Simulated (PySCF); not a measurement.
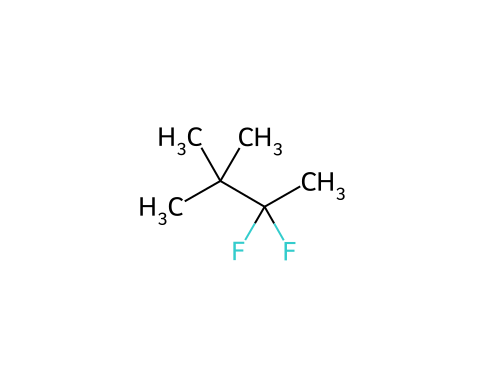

Simulated data, not a measurement (program: PySCF).

2D structure.

Q: Write the SMILES.

A: CC(C)(C)C(C)(F)F

Q: Give the formula, hydrogens included.

A: C6H12F2.

Q: An optimisation with PBE0-D3(BJ)/def2-SVP gave a structure of which point group?

A: Cs.

The PBE0-D3(BJ)/def2-SVP geometry optimisation behind this (20 atoms in its input) took 59 s of wall time on one thread (processor not recorded).
